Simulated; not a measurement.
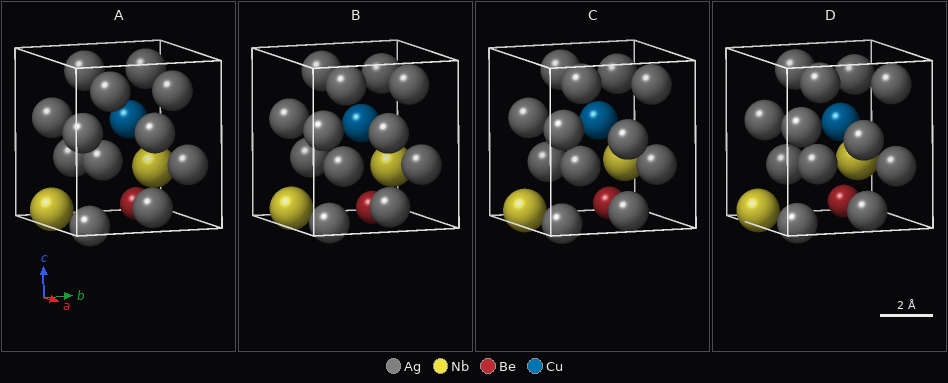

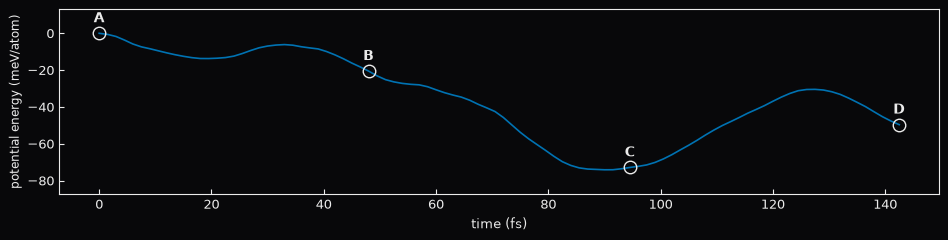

First-principles dynamics of an amorphous cell of composition BeNb₂CuAg₁₂ (16 atoms in the cell), 142 fs long. It starts from the last geometry of an earlier run, with fresh velocities. Frames (A at 0 fs, B at 48 fs, C at 94 fs, D at 142 fs) and the history of the run. Style: spheres-only. Shown: the simulation cell, slightly off an axis.

Theory: DFT PBE, scalar-relativistic, plane waves, PAW. Run with plane-wave cutoff 420 eV; k-point mesh 1 × 1 × 1; Fermi-Dirac smearing 0.0724 eV; volume 0.96 times that of the reference cell; set temperature 840 K; time step 1.5 fs.

The input:
```yaml
crystal:
  lattice:
    - [6.513361, -0.302603, -0.049739]
    - [-0.302603, 6.245981, -0.02875]
    - [-0.049739, -0.02875, 6.506559]
  atoms:
    - { symbol: Ag, position: [0.5125038107, 0.4400924283, 0.7810707991] }
    - { symbol: Ag, position: [0.2426609368, 0.1520336366, 0.6059043769] }
    - { symbol: Ag, position: [0.5330514199, 0.9639174074, 0.3228162296] }
    - { symbol: Ag, position: [0.0353433258, 0.3836612792, 0.3365973875] }
    - { symbol: Ag, position: [0.8086748181, 0.1696032933, 0.0283140686] }
    - { symbol: Ag, position: [0.0094935298, 0.8963778052, 0.8358029833] }
    - { symbol: Ag, position: [0.793262275, 0.130816, 0.5821693578] }
    - { symbol: Ag, position: [0.0702191507, 0.4489339451, 0.8520479036] }
    - { symbol: Ag, position: [0.7465844665, 0.629653242, 0.1074322999] }
    - { symbol: Ag, position: [0.7847337841, 0.6316343005, 0.5589261907] }
    - { symbol: Ag, position: [0.4794020599, 0.3974430189, 0.3695217095] }
    - { symbol: Ag, position: [0.4964879478, 0.8752055605, 0.764481846] }
    - { symbol: Nb, position: [0.0711500055, 0.9232204498, 0.2615171713] }
    - { symbol: Nb, position: [0.2756773412, 0.1314539424, 0.0646186901] }
    - { symbol: Be, position: [0.2819023751, 0.7128087285, 0.0729087373] }
    - { symbol: Cu, position: [0.1993824125, 0.6987991473, 0.5672080717] }
  symmetry: { detect: false }
basis:
  ecutwfc: 420
  xc_grid: 1
kpoints:
  mp_grid: { grid: [1, 1, 1], shift: [0.25, 0.25, 0.25] }
hamiltonian:
  xc: pbe
scf:
  occupations: { method: fermi_dirac, width: 0.0724 }
  lower_state_search: "off"
  convergence: { dr2_threshold: 1.0e-05 }
output:
  forces: true
  stress: true
md:
  timestep: 1.5
  n_steps: 95
  ensemble: nvt_langevin
  friction: 0.03
  temperature: 840.0
  initial_velocities: maxwell_boltzmann
  seed: 77948
```

Run as
```bash
dft run input.yaml --threads 2 --pin off --max-ram 5120MiB --backend cpu --events-out ev --progress --plain --runs-dir out
```

Question: What happens in this trajectory?

Answer: Over the second half the temperature averages 907 K (spread ±237 K). The potential energy still changes at the end, so equilibrium isn't shown. The potential energy in the second half lies on average 53.1 meV per atom below the first frame. The mean pressure there is 9.6 GPa. In the second half of the run the atoms are, in the root-mean-square, this far from where they began (common drift taken out): Cu 0.38 Å, Ag 0.30 Å, Nb 0.25 Å, Be 0.18 Å. The run lasts only 142 fs, too short to tell vibration from diffusion.

Limits of the set-up: the k-point mesh may be coarse for a cell with partly filled bands; the periodic images lie only 6.3 Å apart, so the values are limited by the cell's size.

The run took 3.2 min on 2 threads of Arm Neoverse V2, with other jobs on the host, peak memory 0.57 GiB.
